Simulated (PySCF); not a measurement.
# AuCl4−: NMR shieldings

What do calculations give for the NMR shieldings of AuCl4− (`[Cl][Au-]([Cl])([Cl])[Cl]`)?

Computed with PySCF 2.14.0 and routines of our own; the level stands in each step. Atoms count from 0.

3 further runs of the same task are left out: 3 for a basis unfit for spin-orbit shieldings.

## 1. The system as given

5 atoms, charge -1, multiplicity 1; geometry from: GFN2-xTB.

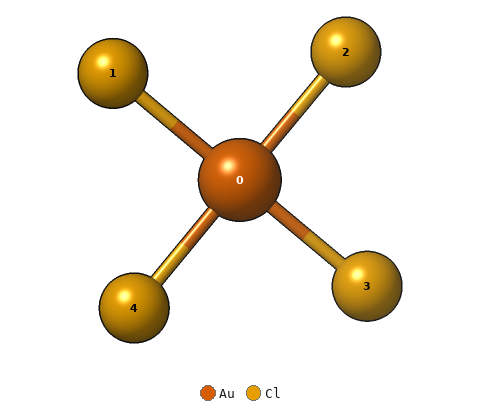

The starting geometry (gold orange, chlorine amber); sticks join atoms by distance alone.

## 2. NMR shieldings: PBE/x2c-SVPall-2c Au:us-x2c-SVPall-2c, spin-free

What the job is given:

```
{"job": {"xc": "PBE", "basis": {"default": "x2c-SVPall-2c", "Au": "us-x2c-SVPall-2c"}, "rel": "sf", "kind": "hnmr"}, "charge": -1, "multiplicity": 1}
Au     0.000190    -0.000200     0.018550
Cl     2.269640    -0.025560    -0.000610
Cl     0.024020     2.268030     0.004640
Cl    -2.267960     0.026890    -0.008280
Cl    -0.025900    -2.269150    -0.014300
```

Method: PBE/x2c-SVPall-2c Au:us-x2c-SVPall-2c GIAO NMR shielding, spin-free X2C, Gaussian nuclei, gas phase.

Command:

```sh
$ OMP_NUM_THREADS=1 python heavy_run.py task.json out
```

The driver reads the jobs from task.json and runs them one after another.

The log of the run:

```text
spin-free SCF
coarse grid: 34200 points
cycle   1  E = -20858.5921266689  dE =  1.333e-01  |g| = 1.742e+00  |ddm| = 4.009e+01
cycle   2  E = -20856.9110625101  dE =  1.681e+00  |g| = 3.644e+00  |ddm| = 5.810e+00
cycle   3  E = -20859.0842457402  dE = -2.173e+00  |g| = 3.491e-01  |ddm| = 4.768e+00
cycle   4  E = -20859.1070643664  dE = -2.282e-02  |g| = 8.494e-02  |ddm| = 3.941e-01
cycle   5  E = -20859.1079893555  dE = -9.250e-04  |g| = 3.824e-02  |ddm| = 8.323e-02
cycle   6  E = -20859.1083647337  dE = -3.754e-04  |g| = 3.651e-03  |ddm| = 4.486e-02
cycle   7  E = -20859.1083651506  dE = -4.170e-07  |g| = 3.381e-03  |ddm| = 9.811e-03
cycle   8  E = -20859.1083687484  dE = -3.598e-06  |g| = 4.095e-04  |ddm| = 5.083e-03
final grid: 62576 points
cycle   9  E = -20859.1553291698  dE = -1.375e-05  |g| = 2.343e-03  |ddm| = 3.258e-03
cycle  10  E = -20859.1553287421  dE =  4.278e-07  |g| = 1.343e-03  |ddm| = 2.541e-03
cycle  11  E = -20859.1553280360  dE =  7.060e-07  |g| = 2.103e-03  |ddm| = 4.507e-03
cycle  12  E = -20859.1553292585  dE = -1.222e-06  |g| = 1.483e-04  |ddm| = 2.682e-03
cycle  13  E = -20859.1553292611  dE = -2.612e-09  |g| = 1.294e-05  |ddm| = 1.362e-04
converged SCF energy = -20859.1553292611
check of the scalar solution
cycle   1  E = -20859.1553292613  dE = -2.086e+04  |FDS-SDF| = 1.191e+01
cycle   2  E = -20859.1696298739  dE = -1.430e-02  |FDS-SDF| = 7.951e-03
cycle   3  E = -20859.1696298529  dE =  2.105e-08  |FDS-SDF| = 1.873e-03
cycle   4  E = -20859.1696293724  dE =  4.805e-07  |FDS-SDF| = 2.097e-03
cycle   5  E = -20859.1696300105  dE = -6.381e-07  |FDS-SDF| = 2.517e-04
cycle   6  E = -20859.1696300242  dE = -1.371e-08  |FDS-SDF| = 6.011e-05
converged, E = -20859.1696300242

Field gradients (au) and densities at the nuclei (bohr^-3)
atom        Vxx        Vyy        Vzz        centre      nuclear mean
  0 Au     1.2869     1.4756    -2.7625    1892308.271    1833849.813
  1 Cl    -1.4045    -1.9232     3.3278       3055.750       3055.709
  2 Cl    -1.4046    -1.9251     3.3297       3055.750       3055.709
  3 Cl    -1.4050    -1.9256     3.3306       3055.750       3055.709
  4 Cl    -1.4043    -1.9234     3.3277       3055.750       3055.709
without picture change
  0 Au                          -0.9131                   5090916.522

Core orbital energies (eV)
atom   shell        mean    spread
  0 Au 1s       -80463.244   0.000
  0 Au 2s       -14194.636   0.000
  0 Au 3s        -3350.677   0.000
  0 Au 4s         -726.375   0.000
  0 Au 5s         -107.235   0.000
  0 Au 2p       -12328.196   0.112
  0 Au 3p        -2806.037   0.099
  0 Au 4p         -546.616   0.284
  0 Au 5p          -59.255   0.941
  0 Au 3d        -2198.304   0.095
  0 Au 4d         -324.039   0.361
  0 Au 4f          -79.962   0.358
  1 Cl 1s        -2741.440   0.000
  1 Cl 2s         -245.867   0.000
  1 Cl 3s          -15.558   0.000
  1 Cl 2p         -184.926   0.297
  2 Cl 1s        -2741.443   0.000
  2 Cl 2s         -245.870   0.000
  2 Cl 3s          -15.565   0.000
  2 Cl 2p         -184.929   0.297
  3 Cl 1s        -2741.443   0.000
  3 Cl 2s         -245.870   0.000
  3 Cl 3s          -15.565   0.000
  3 Cl 2p         -184.929   0.297
  4 Cl 1s        -2741.441   0.000
  4 Cl 2s         -245.867   0.000
  4 Cl 3s          -15.559   0.000
  4 Cl 2p         -184.926   0.297

Shielding tensors (ppm)
atom      isotropic    diamagn.    paramagn.     s11        s22        s33       span
  0 Au     6641.27     9774.93    -3133.65    4549.93    7685.98    7687.91    3137.99
  1 Cl      696.94     1148.81     -451.87     272.56     750.78    1067.47     794.91
  2 Cl      697.57     1148.81     -451.24     272.76     752.81    1067.14     794.37
  3 Cl      697.24     1148.81     -451.57     272.42     752.19    1067.12     794.70
  4 Cl      697.27     1148.81     -451.54     272.73     751.69    1067.39     794.66
```

It took 30 s on 1 thread of Arm Neoverse V2, shared host; peak memory 0.84 GiB.

## 3. NMR shieldings: PBE/x2c-SVPall-2c Au:us-x2c-SVPall-2c in water, spin-free

What the job is given:

```
{"job": {"xc": "PBE", "basis": {"default": "x2c-SVPall-2c", "Au": "us-x2c-SVPall-2c"}, "rel": "sf", "solvent": "water", "kind": "hnmr"}, "charge": -1, "multiplicity": 1}
Au     0.000190    -0.000200     0.018550
Cl     2.269640    -0.025560    -0.000610
Cl     0.024020     2.268030     0.004640
Cl    -2.267960     0.026890    -0.008280
Cl    -0.025900    -2.269150    -0.014300
```

With the program's defaults for keys left out, this is: PBE/x2c-SVPall-2c Au:us-x2c-SVPall-2c GIAO NMR shielding, spin-free X2C, Gaussian nuclei, IEF-PCM water.

The log of the run:

```text
spin-free SCF
coarse grid: 34200 points
cycle   1  E = -20858.6742202855  dE =  5.206e-02  |g| = 1.733e+00  |ddm| = 4.009e+01
cycle   2  E = -20857.2289493838  dE =  1.445e+00  |g| = 3.515e+00  |ddm| = 5.645e+00
cycle   3  E = -20859.1591748636  dE = -1.930e+00  |g| = 3.587e-01  |ddm| = 4.554e+00
cycle   4  E = -20859.1846847311  dE = -2.551e-02  |g| = 1.089e-01  |ddm| = 4.899e-01
cycle   5  E = -20859.1869868092  dE = -2.302e-03  |g| = 9.819e-03  |ddm| = 9.523e-02
cycle   6  E = -20859.1870093891  dE = -2.258e-05  |g| = 2.301e-03  |ddm| = 1.302e-02
cycle   7  E = -20859.1870103234  dE = -9.343e-07  |g| = 1.182e-03  |ddm| = 3.740e-03
final grid: 62576 points
cycle   8  E = -20859.2339693383  dE = -1.249e-05  |g| = 3.379e-03  |ddm| = 5.825e-03
cycle   9  E = -20859.2339633764  dE =  5.962e-06  |g| = 5.459e-03  |ddm| = 1.030e-02
cycle  10  E = -20859.2339708612  dE = -7.485e-06  |g| = 9.846e-04  |ddm| = 7.945e-03
cycle  11  E = -20859.2339709686  dE = -1.074e-07  |g| = 6.810e-04  |ddm| = 1.068e-03
cycle  12  E = -20859.2339710471  dE = -7.857e-08  |g| = 4.829e-05  |ddm| = 6.626e-04
cycle  13  E = -20859.2339710477  dE = -5.457e-10  |g| = 3.080e-06  |ddm| = 5.707e-05
converged SCF energy = -20859.2339710477
check of the scalar solution
cycle   1  E = -20859.2339710477  dE = -2.086e+04  |FDS-SDF| = 1.191e+01
cycle   2  E = -20859.2482694367  dE = -1.430e-02  |FDS-SDF| = 7.943e-03
cycle   3  E = -20859.2482694372  dE = -4.766e-10  |FDS-SDF| = 1.818e-03
cycle   4  E = -20859.2482690732  dE =  3.640e-07  |FDS-SDF| = 1.901e-03
cycle   5  E = -20859.2482695734  dE = -5.002e-07  |FDS-SDF| = 2.240e-04
cycle   6  E = -20859.2482695820  dE = -8.571e-09  |FDS-SDF| = 4.609e-05
converged, E = -20859.2482695820

Field gradients (au) and densities at the nuclei (bohr^-3)
atom        Vxx        Vyy        Vzz        centre      nuclear mean
  0 Au     1.2899     1.4787    -2.7686    1892308.368    1833849.908
  1 Cl    -1.4102    -1.8782     3.2885       3055.774       3055.733
  2 Cl    -1.4105    -1.8805     3.2910       3055.774       3055.733
  3 Cl    -1.4110    -1.8810     3.2920       3055.774       3055.733
  4 Cl    -1.4100    -1.8784     3.2885       3055.774       3055.733
without picture change
  0 Au                          -0.9145                   5090916.791

Core orbital energies (eV)
atom   shell        mean    spread
  0 Au 1s       -80467.377   0.000
  0 Au 2s       -14198.770   0.000
  0 Au 3s        -3354.812   0.000
  0 Au 4s         -730.510   0.000
  0 Au 5s         -111.374   0.000
  0 Au 2p       -12332.329   0.113
  0 Au 3p        -2810.171   0.101
  0 Au 4p         -550.751   0.288
  0 Au 5p          -63.395   0.953
  0 Au 3d        -2202.439   0.096
  0 Au 4d         -328.174   0.365
  0 Au 4f          -84.098   0.362
  1 Cl 1s        -2745.639   0.000
  1 Cl 2s         -250.065   0.000
  1 Cl 3s          -19.758   0.000
  1 Cl 2p         -189.123   0.290
  2 Cl 1s        -2745.641   0.000
  2 Cl 2s         -250.067   0.000
  2 Cl 3s          -19.764   0.000
  2 Cl 2p         -189.126   0.291
  3 Cl 1s        -2745.642   0.000
  3 Cl 2s         -250.068   0.000
  3 Cl 3s          -19.764   0.000
  3 Cl 2p         -189.126   0.291
  4 Cl 1s        -2745.639   0.000
  4 Cl 2s         -250.065   0.000
  4 Cl 3s          -19.759   0.000
  4 Cl 2p         -189.124   0.291

Shielding tensors (ppm)
atom      isotropic    diamagn.    paramagn.     s11        s22        s33       span
  0 Au     6635.76     9775.07    -3139.31    4535.00    7685.18    7687.12    3152.13
  1 Cl      710.55     1148.73     -438.18     295.89     767.52    1068.25     772.36
  2 Cl      710.95     1148.74     -437.79     295.73     769.19    1067.92     772.19
  3 Cl      710.60     1148.74     -438.14     295.34     768.55    1067.91     772.57
  4 Cl      710.84     1148.73     -437.89     296.00     768.35    1068.17     772.17
```

Wall time 30 s (1 thread of Arm Neoverse V2, shared host); peak memory 0.82 GiB.

## 4. NMR shieldings: PBE/x2c-SVPall-2c Au:us-x2c-SVPall-2c in dichloromethane, spin-free

What the job is given:

```
{"job": {"xc": "PBE", "basis": {"default": "x2c-SVPall-2c", "Au": "us-x2c-SVPall-2c"}, "rel": "sf", "solvent": "dichloromethane", "kind": "hnmr"}, "charge": -1, "multiplicity": 1}
Au     0.000190    -0.000200     0.018550
Cl     2.269640    -0.025560    -0.000610
Cl     0.024020     2.268030     0.004640
Cl    -2.267960     0.026890    -0.008280
Cl    -0.025900    -2.269150    -0.014300
```

Method: PBE/x2c-SVPall-2c Au:us-x2c-SVPall-2c GIAO NMR shielding, spin-free X2C, Gaussian nuclei, IEF-PCM dichloromethane.

The log of the run:

```text
spin-free SCF
coarse grid: 34200 points
cycle   1  E = -20858.6648862892  dE =  6.130e-02  |g| = 1.735e+00  |ddm| = 4.009e+01
cycle   2  E = -20857.1838080235  dE =  1.481e+00  |g| = 3.535e+00  |ddm| = 5.674e+00
cycle   3  E = -20859.1514018681  dE = -1.968e+00  |g| = 3.568e-01  |ddm| = 4.589e+00
cycle   4  E = -20859.1765155864  dE = -2.511e-02  |g| = 1.046e-01  |ddm| = 4.755e-01
cycle   5  E = -20859.1785974167  dE = -2.082e-03  |g| = 1.174e-02  |ddm| = 8.866e-02
cycle   6  E = -20859.1786315821  dE = -3.417e-05  |g| = 2.093e-03  |ddm| = 1.510e-02
cycle   7  E = -20859.1786321915  dE = -6.093e-07  |g| = 1.347e-03  |ddm| = 3.828e-03
final grid: 62576 points
cycle   8  E = -20859.2255906802  dE = -1.197e-05  |g| = 3.683e-03  |ddm| = 6.555e-03
cycle   9  E = -20859.2255819902  dE =  8.690e-06  |g| = 6.402e-03  |ddm| = 1.237e-02
cycle  10  E = -20859.2255928904  dE = -1.090e-05  |g| = 8.875e-04  |ddm| = 9.334e-03
cycle  11  E = -20859.2255929730  dE = -8.264e-08  |g| = 6.748e-04  |ddm| = 9.993e-04
cycle  12  E = -20859.2255930455  dE = -7.255e-08  |g| = 6.191e-05  |ddm| = 6.381e-04
cycle  13  E = -20859.2255930464  dE = -8.986e-10  |g| = 2.821e-06  |ddm| = 7.239e-05
converged SCF energy = -20859.2255930464
check of the scalar solution
cycle   1  E = -20859.2255930463  dE = -2.086e+04  |FDS-SDF| = 1.191e+01
cycle   2  E = -20859.2398915945  dE = -1.430e-02  |FDS-SDF| = 7.944e-03
cycle   3  E = -20859.2398915940  dE =  5.421e-10  |FDS-SDF| = 1.820e-03
cycle   4  E = -20859.2398912204  dE =  3.736e-07  |FDS-SDF| = 1.914e-03
cycle   5  E = -20859.2398917326  dE = -5.122e-07  |FDS-SDF| = 2.284e-04
cycle   6  E = -20859.2398917426  dE = -1.001e-08  |FDS-SDF| = 4.809e-05
converged, E = -20859.2398917426

Field gradients (au) and densities at the nuclei (bohr^-3)
atom        Vxx        Vyy        Vzz        centre      nuclear mean
  0 Au     1.2879     1.4767    -2.7646    1892308.390    1833849.928
  1 Cl    -1.4097    -1.8864     3.2961       3055.770       3055.729
  2 Cl    -1.4100    -1.8886     3.2986       3055.770       3055.729
  3 Cl    -1.4104    -1.8892     3.2996       3055.770       3055.729
  4 Cl    -1.4095    -1.8866     3.2961       3055.770       3055.729
without picture change
  0 Au                          -0.9103                   5090916.850

Core orbital energies (eV)
atom   shell        mean    spread
  0 Au 1s       -80466.953   0.000
  0 Au 2s       -14198.346   0.000
  0 Au 3s        -3354.388   0.000
  0 Au 4s         -730.087   0.000
  0 Au 5s         -110.949   0.000
  0 Au 2p       -12331.906   0.113
  0 Au 3p        -2809.747   0.100
  0 Au 4p         -550.327   0.287
  0 Au 5p          -62.971   0.951
  0 Au 3d        -2202.015   0.096
  0 Au 4d         -327.751   0.364
  0 Au 4f          -83.674   0.361
  1 Cl 1s        -2745.203   0.000
  1 Cl 2s         -249.629   0.000
  1 Cl 3s          -19.322   0.000
  1 Cl 2p         -188.687   0.292
  2 Cl 1s        -2745.205   0.000
  2 Cl 2s         -249.631   0.000
  2 Cl 3s          -19.328   0.000
  2 Cl 2p         -188.690   0.292
  3 Cl 1s        -2745.206   0.000
  3 Cl 2s         -249.632   0.000
  3 Cl 3s          -19.328   0.000
  3 Cl 2p         -188.690   0.292
  4 Cl 1s        -2745.203   0.000
  4 Cl 2s         -249.629   0.000
  4 Cl 3s          -19.323   0.000
  4 Cl 2p         -188.688   0.292

Shielding tensors (ppm)
atom      isotropic    diamagn.    paramagn.     s11        s22        s33       span
  0 Au     6639.84     9775.05    -3135.20    4540.88    7688.35    7690.30    3149.42
  1 Cl      708.02     1148.74     -440.72     291.55     764.28    1068.24     776.68
  2 Cl      708.44     1148.75     -440.31     291.43     765.98    1067.91     776.49
  3 Cl      708.10     1148.75     -440.65     291.05     765.36    1067.90     776.84
  4 Cl      708.33     1148.74     -440.41     291.69     765.14    1068.16     776.46
```

Wall time 30 s (1 thread of Arm Neoverse V2, shared host); peak memory 0.92 GiB.

## 5. Shieldings side by side

```
                                                                        run    Cl1    Cl4    Cl2    Cl3     Au0  time
                   step 2, PBE/x2c-SVPall-2c Au:us-x2c-SVPall-2c, spin-free  696.9  697.3  697.6  697.2  6641.3  30 s
          step 3, PBE/x2c-SVPall-2c Au:us-x2c-SVPall-2c in water, spin-free  710.6  710.8  710.9  710.6  6635.8  30 s
step 4, PBE/x2c-SVPall-2c Au:us-x2c-SVPall-2c in dichloromethane, spin-free  708.0  708.3  708.4  708.1  6639.8  30 s
```

## 6. Outcome

| quantity | value |
| --- | --- |
| shieldings (step 2, PBE/x2c-SVPall-2c Au:us-x2c-SVPall-2c, spin-free) | Au0 6641.3, Cl1 696.9, Cl2 697.6, Cl3 697.2, Cl4 697.3 ppm |
| shieldings (step 3, PBE/x2c-SVPall-2c Au:us-x2c-SVPall-2c in water, spin-free) | Au0 6635.8, Cl1 710.6, Cl2 710.9, Cl3 710.6, Cl4 710.8 ppm |
| shieldings (step 4, PBE/x2c-SVPall-2c Au:us-x2c-SVPall-2c in dichloromethane, spin-free) | Au0 6639.8, Cl1 708.0, Cl2 708.4, Cl3 708.1, Cl4 708.3 ppm |

In step 2, Au0 has the widest tensor, 3138 ppm. A continuum can't give the shift that close solvent molecules cause at an ion. Cl1 (with its equivalent atoms) moves most between the runs, by 14 ppm; the labels say what changes from run to run. No run holds spin-orbit coupling, which is large for shieldings at and beside heavy atoms. The geometry comes from tight binding, which is rough for metal atoms, and these values hang on it.
